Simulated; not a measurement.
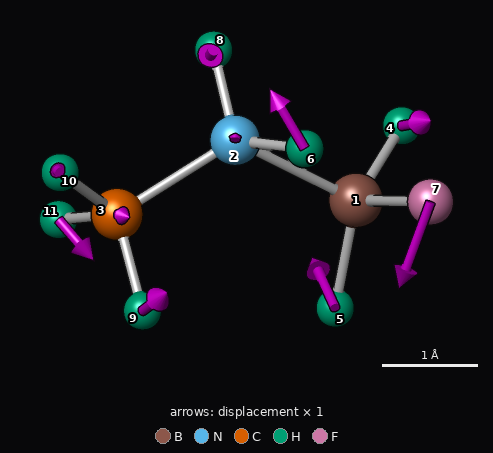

A relaxation of CH7BFN (started from a transition state, displaced along its imaginary mode). The starting structure is drawn; purple arrows show the displacements, at their true length. The two geometries are superimposed by the best rigid fit.

Style: ball-and-stick. Shown at a tilt.

These are results of RKS PBE0-D4/def2-TZVP, not measurements.

The input:
```yaml
crystal:
  periodic: [false, false, false]
  atoms:
    - {symbol: B, position_ang: [-0.159672, 1.319494, -0.185774]}
    - {symbol: N, position_ang: [0.076156, -0.087408, 0.541480]}
    - {symbol: C, position_ang: [-0.083713, -1.352691, -0.200098]}
    - {symbol: H, position_ang: [-0.852699, 2.061303, 0.496727]}
    - {symbol: H, position_ang: [-0.479269, 1.178634, -1.354389]}
    - {symbol: H, position_ang: [0.970821, 0.392215, 0.523143]}
    - {symbol: F, position_ang: [1.242815, 1.687558, -0.073885]}
    - {symbol: H, position_ang: [-0.398952, -0.157603, 1.450638]}
    - {symbol: H, position_ang: [0.369593, -1.231674, -1.181514]}
    - {symbol: H, position_ang: [0.439946, -2.147227, 0.333545]}
    - {symbol: H, position_ang: [-1.125125, -1.662501, -0.349774]}
basis:
  gaussian: {orbitals: def2-TZVP}
hamiltonian: {xc: pbe0, dispersion: d4}
relax: {f_tol: 0.005, max_steps: 200}
```

Launched with:
```bash
dft run in.yaml --threads 4 --pin off --events-out ev --progress --plain --max-ram 9574MiB
```

**What did the optimiser do to the structure, and how much energy did it gain?**

Over 16 accepted moves (18 points after the start) the energy falls by 0.879 eV. The largest force component goes from 2.8 to 0.0045 eV/Å. The line search rejected the trial steps at points 4, 9 of the run, counted from 0. The largest move after the best rigid fit is that of F7, 1.02 Å. By element the largest moves are F 1.02 Å, H 0.86 Å, C 0.21 Å, N 0.10 Å, B 0.05 Å. Some distances before and after: B1–F7 1.454 → 1.399 Å, B1–N2 1.601 → 1.643 Å, N2–H8 1.028 → 1.016 Å, C3–H11 1.097 → 1.089 Å. Among the angles between lasting bonds that change: B1–N2–H6 72.9° → 107.3°, N2–B1–F7 92.6° → 104.0°, H6–N2–H8 117.1° → 106.9°. Among other motions, groups turn about B1–N2 by about 55°.

The PBE0-D4/def2-TZVP run behind this (11 atoms in its input) needed 69 s (wall time) on 4 threads of Intel Xeon at 2.5 GHz. The host was shared with other jobs. The program was a development build.
